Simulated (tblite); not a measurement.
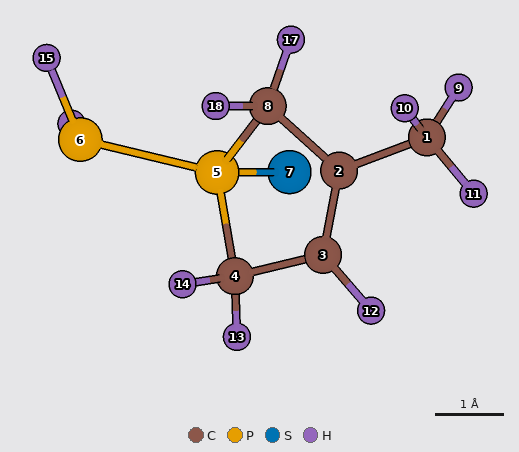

C$_{5}$H$_{10}$P$_{2}$S, before the relaxation. The picture is a ball-and-stick view, seen at a tilt.

Level of theory: GFN2-xTB geometry optimisation, gas phase in tblite 0.8.0.

```xyz
18

C     2.6545    0.2895   -0.0288
C     1.1738   -0.0159    0.2158
C     0.7681   -1.1346    0.7062
C    -0.6967   -1.2767    0.8846
P    -1.2627   -0.1731   -0.4146
P    -3.1832    0.6752   -0.1318
S    -1.0057   -0.9601   -1.9173
C     0.1394    0.9854   -0.0855
H     2.7812    0.5668   -1.0837
H     2.8785    1.1118    0.6636
H     3.2935   -0.5682    0.2246
H     1.4424   -1.9768    0.9771
H    -1.0626   -2.3197    0.7636
H    -0.9786   -0.8745    1.8864
H    -3.1856    2.1346    0.0660
H    -3.9865    0.4036   -1.3022
H     0.3500    1.6453   -0.9201
H    -0.1287    1.4938    0.8598
```

**Where does the relaxation end?**

Over 101 geometry steps the energy falls by 62.0 kcal/mol. The largest move after the best rigid fit is that of H16, 1.48 Å. Largest moves by element: H 1.48 Å, S 0.88 Å, P 0.81 Å, C 0.30 Å. Among the contacts that change: P5–S7 1.716 → 1.946 Å, P5–P6 2.118 → 2.201 Å, P6–H15 1.473 → 1.392 Å, C4–P5 1.796 → 1.857 Å. Bond angles that change, for instance: P5–P6–H15 114.6° → 90.9°, P5–P6–H16 108.7° → 91.0°, H15–P6–H16 107.1° → 92.4°. Among other motions, torsion angles change about P5–C8 by about 30°, C4–P5 by about 30°.

The structure at the end:

```xyz
18

C     2.6546    0.3766    0.2630
C     1.2162   -0.0204    0.2464
C     0.7217   -1.1526    0.7284
C    -0.7521   -1.3847    0.6244
P    -1.3139   -0.0732   -0.5644
P    -2.8710    1.0464    0.5150
S    -1.6958   -0.6751   -2.3757
C     0.2293    0.9366   -0.3630
H     3.0230    0.4970   -0.7553
H     2.7756    1.3306    0.7756
H     3.2565   -0.3742    0.7673
H     1.3341   -1.9132    1.1880
H    -0.9913   -2.3764    0.2302
H    -1.2536   -1.2659    1.5915
H    -3.1127    1.8348   -0.6070
H    -3.8346    0.1144    0.1391
H     0.5638    1.3128   -1.3338
H     0.0415    1.7928    0.2940
```

The end point in the same view:

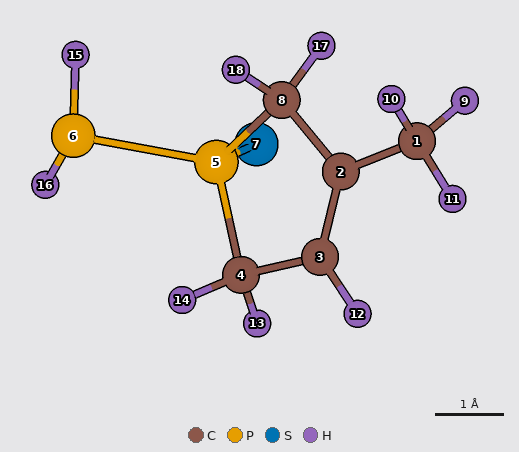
